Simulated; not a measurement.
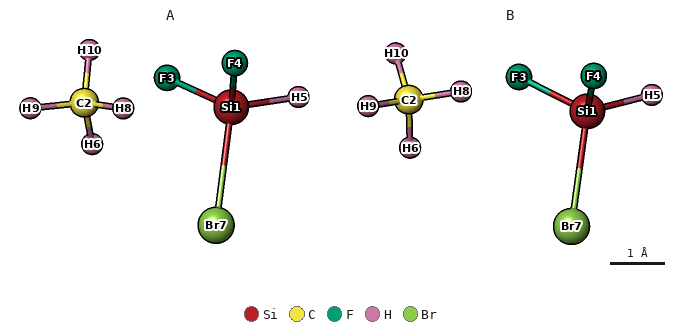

Two geometries of CH5BrF2Si, drawn at one scale. One is the start of a relaxation, the other its converged end. The picture is a ball-and-stick view, seen at a tilt.

Method: RKS r2SCAN/def2-SVP. Set-up: no spin polarisation; force threshold 0.03 eV/Å; at most 50 steps.

Which of the two is the end point?

Answer. Structure B is the relaxed one. The run was meant to prepare an end point of a later path (reaction) calculation, from a guessed geometry; whether the relaxed structure still is that end point isn't judged here. Over 14 accepted moves (16 points after the start) the energy falls by 17.7 kJ/mol. The largest force component goes from 1 to 0.01 eV/Å. The line search rejected the trial steps at points 11, 12 of the run, counted from 0. The forces were under the threshold at step 5 (counted from 0), but the run went on from there. H10 moves most after the best rigid fit: 0.64 Å. Largest moves by element: H 0.64 Å, F 0.43 Å, Br 0.39 Å, Si 0.32 Å, C 0.30 Å. Among the contacts that change: Si1–Br7 2.274 → 2.192 Å, C2–H6 1.084 → 1.098 Å. Among the angles between lasting bonds that change: H5–Si1–Br7 109.0° → 111.6°, F3–Si1–F4 109.8° → 107.6°. Cost: 68 s on 4 threads of Arm Neoverse N1, with other jobs on the host, peak memory 0.21 GiB.

Limits of the set-up: the start holds two separate molecules, 2.5 Å apart at their closest, whose relative position is a soft coordinate and is computed without a dispersion correction.
